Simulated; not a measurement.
**Single-point calculation of CuOsS2 (part 1 of 3)**

CuOsS2 (R-3m, 8 atoms in the cell), computed with DFT PBE+U, scalar-relativistic, plane waves, PAW, Ueff = 7 eV on Os atom 2 d; Ueff = 7 eV on Os atom 6 d.

The structure was built on a prototype by a generator; it need not be a known phase. The run did not end well. It belongs to a series of runs on one base structure; here: random orbitals: pairs, low filling. Figures and captions count atoms from 1; the log counts them from 0 in places.

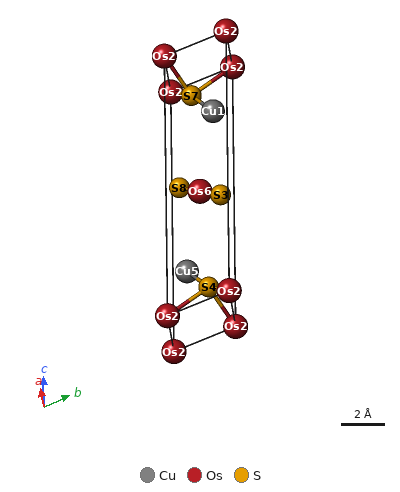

*The structure as given in the input (ball-and-stick view of the reduced cell, seen at an oblique angle; atoms are numbered from 1 in the order of the input). An atom can appear more than once, as a periodic image.*

Near neighbours in the periodic cell (some may lie outside the picture): Cu has 6 S at 2.84 Å; Os has 6 S at 2.44 Å; S has 3 Cu at 2.84 Å and 3 Os at 2.44 Å.

What the run reported:

| quantity | value |
| --- | --- |
| outcome | stopped at the time limit |
| space group (tolerance 0.01 Å) | R-3m (166) |
| hardware | 4 threads of Arm Neoverse V2, 24 GiB of memory available, shared host |
| wall time | 5.5 min (CPU time 22 min) |
| peak memory | 3.4 GiB |

What went wrong:

The run was cut off by its time limit, so the output is incomplete. Warnings of the run: the occupation matrices lower the symmetry.

Input:
```yaml
crystal:
  lattice:
    - [1.78817243, -1.03240183, 12.98349658]
    - [-1.78817243, -1.03240183, 12.98349658]
    - [0.0, -4.12960734, 12.98349658]
  atoms:
    - { symbol: Cu, position: [0.5, 0.5, 0.75] }
    - { symbol: Os, position: [0.0, 0.0, 0.0], spin: 3.0 }
    - { symbol: S, position: [0.2667, 0.2667, 0.86665] }
    - { symbol: S, position: [0.7333, 0.7333, 0.63335] }
    - { symbol: Cu, position: [0.5, 0.5, 0.25] }
    - { symbol: Os, position: [0.0, 0.0, 0.5], spin: -1.0 }
    - { symbol: S, position: [0.2667, 0.2667, 0.36665] }
    - { symbol: S, position: [0.7333, 0.7333, 0.13335] }
basis:
  ecutwfc: 420
  ecutrho_ratio: 4
kpoints:
  mp_grid: { grid: [6, 6, 6] }
hamiltonian:
  xc: pbe
  hubbard:
    sites:
      - { site: 1, l: d, u_eff: 7.0, starting_ns: [{ spin: up, occupation_matrix: s1up }, { spin: down, occupation_matrix: s1down }] }
      - { site: 5, l: d, u_eff: 7.0, starting_ns: [{ spin: up, occupation_matrix: s5up }, { spin: down, occupation_matrix: s5down }] }
    occupation_matrices:
      s1up:
        matrix:
          - [0.97, 0.0, 0.0, 0.0, 0.0]
          - [0.0, 0.97, 0.0, 0.0, 0.0]
          - [0.0, 0.0, 0.02, 0.0, 0.0]
          - [0.0, 0.0, 0.0, 0.97, 0.0]
          - [0.0, 0.0, 0.0, 0.0, 0.97]
      s1down:
        matrix:
          - [0.02, 0.0, 0.0, 0.0, 0.0]
          - [0.0, 0.02, 0.0, 0.0, 0.0]
          - [0.0, 0.0, 0.495, -0.475, 0.0]
          - [0.0, 0.0, -0.475, 0.495, 0.0]
          - [0.0, 0.0, 0.0, 0.0, 0.02]
      s5up:
        matrix:
          - [0.25587, 0.41042, 0.0, 0.0, 0.0]
          - [0.41042, 0.73413, 0.0, 0.0, 0.0]
          - [0.0, 0.0, 0.73413, 0.41042, 0.0]
          - [0.0, 0.0, 0.41042, 0.25587, 0.0]
          - [0.0, 0.0, 0.0, 0.0, 0.02]
      s5down:
        matrix:
          - [0.02, 0.0, 0.0, 0.0, 0.0]
          - [0.0, 0.97, 0.0, 0.0, 0.0]
          - [0.0, 0.0, 0.25587, 0.0, 0.41042]
          - [0.0, 0.0, 0.0, 0.97, 0.0]
          - [0.0, 0.0, 0.41042, 0.0, 0.73413]
    ns_hold: { iters: 12 }
scf:
  occupations: { method: gaussian, width: 0.05 }
  lower_state_search: "off"
  max_iter: 150
output:
  forces: true
  stress: true
  eigenvalues: true
  populations: true
  hubbard: { sites: [{ site: 1, l: d }, { site: 5, l: d }] }
magnetization:
  spin_polarized: true
```

Launch command:
```bash
dft run input.yaml --threads 4 --pin off --max-ram 6144MiB --backend cpu --events-out ev --progress --plain --runs-dir out
```

What the program printed:
```
Warning: crystal.symmetry: narrowed to the stabiliser of the occupation matrices — unitary ops 12 → 2; lowered by the specified shells (site 1, l: d), (site 5, l: d); largest admitted image defect 4.4e-16, smallest excluded 7.1e-1 — at a splitting's scale: the group the occupation matrices' own texture admits
basis.fft_grid_basis auto: the FFT boxes are laid along the combinations [[1, 0, -1], [0, 1, -1], [1, 1, -1]] of the cell's own vectors, 3.576, 3.576 and 13.147 Å long. The dense box has 24×24×90 points. Along the cell's own vectors, as sized, it would have 90×90×96, 15.00 times as many. basis.fft_grid_basis: typed keeps the cell's own vectors: state it where this run's energies or levels are differenced outside the engine with another run's, or held beside a run that keeps those vectors.
Cu: projections on atomic orbitals take those of the free atom [Ne] 3s2 3p6 3d10 4s1, of charge +0.00 (hamiltonian.pseudopotentials.projection_atoms); the dataset's partial waves leave at most 2.0e-6 of an orbital's norm unspanned inside its sphere
Os: projections on atomic orbitals take those of the free atom [Kr 4d10 4f14] 5s2 5p6 5d6 6s2, of charge +0.00 (hamiltonian.pseudopotentials.projection_atoms); the dataset's partial waves leave at most 7.8e-5 of an orbital's norm unspanned inside its sphere
S: projections on atomic orbitals take those of the free atom [Ne] 3s2 3p4, of charge +0.00 (hamiltonian.pseudopotentials.projection_atoms); the dataset's partial waves leave at most 1.6e-7 of an orbital's norm unspanned inside its sphere
Engine: dft, aarch64-unknown-linux-gnu
Pseudopotentials: kind: paw
Pseudopotential: Cu, paw, valence charge 19, recommended cutoff 420 eV (normal), Cu.paw
Pseudopotential: Os, paw, valence charge 16, recommended cutoff 420 eV (normal), Os.paw
Pseudopotential: S, paw, valence charge 6, recommended cutoff 420 eV (normal), S.paw
Functional definition: PBE
  parameter kappa = 0.804
  parameter beta = 0.06672455060314922
  exchange = pbe_x(kappa = kappa, mu = beta*pi^2/3)
  correlation = pbe_c(beta = beta)
Crystal: 8 atoms, lattice volume = 143.814 Å³
Basis set: ecut = 420 eV, 2779 PW (Γ), FFT grids on a1−a3, a2−a3, a1+a2−a3, exchange–correlation on 48×48×180 points (8 copies of the dense FFT grid, shifted against one another)
Bands: 59, of which v1, the nominal top of the filled ones, is band 47 counted from 1 (46 counted from 0)
Symmetry: 2 space group operations
k-points: 112 of 216
Non-local potential: Cu, projectors of the file, l = 0: 3, l = 1: 2, l = 2: 3, l = 3: 1
Non-local potential: Os, projectors of the file, l = 0: 3, l = 1: 2, l = 2: 2, l = 3: 1
Non-local potential: S, projectors of the file, l = 0: 2, l = 1: 2, l = 2: 2
PAW form: soft (Blöchl's): semilocal exchange-correlation on the pseudo side does not see the compensation charge
PAW one-centre angular grid: Cu, 590 points (default); XC on 64 Gauss nodes
PAW one-centre angular grid: Os, 590 points (default); XC on 64 Gauss nodes
PAW one-centre angular grid: S, 110 points (default); XC on 64 Gauss nodes
Initial density: superposition of atomic densities (chi_scale 0.1, normalization cell, long waves kept (reshape's long-wave potential 0.25 eV rms))
Starting moments: Σ|m| = 4 μB on 2 of 8 sites
Initial wavefunctions: pseudopotential atomic-orbital guess
Functional: x = pbe(κ = 0.804, μ = 0.2195149727645171), c = pbe(β = 0.06672455060314922)
```
